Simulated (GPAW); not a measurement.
# Eigenchannels: Mo chain with two Si atoms in line

The transmission of a Mo chain with two Si atoms in line is taken apart here into eigenchannels, independent ways through the junction (PBE in GPAW, DZP basis). They are numbered by size at each energy, so that one number can stand for different waves at different energies. Both spins are treated alike.

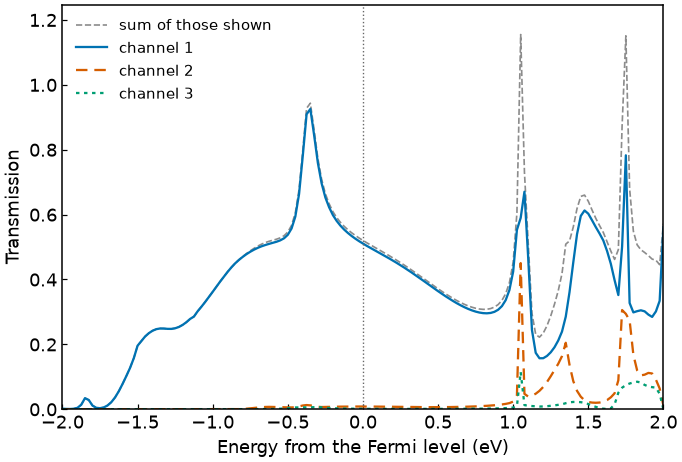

At the Fermi level channel 1, channel 2 and channel 3 pass 0.51, 0.01 and 0.00 of an electron wave for each spin; at low temperature practically all the current takes one of them. The leads are straight, evenly spaced chains, which a free chain of such atoms needn't be. Between the leads the chain isn't straight: an atom stands 2.0 Å off the axis.

Values given without a source come from calculations.

Cost of the run (GPAW, transmission, PBE, LCAO, SiMo8, 18 atoms, k-mesh 1×1×2, basis dzp, transverse mesh 1×1): 6 min of wall time on 1 thread of Intel Xeon Platinum 8488C (Sapphire Rapids), shared host.
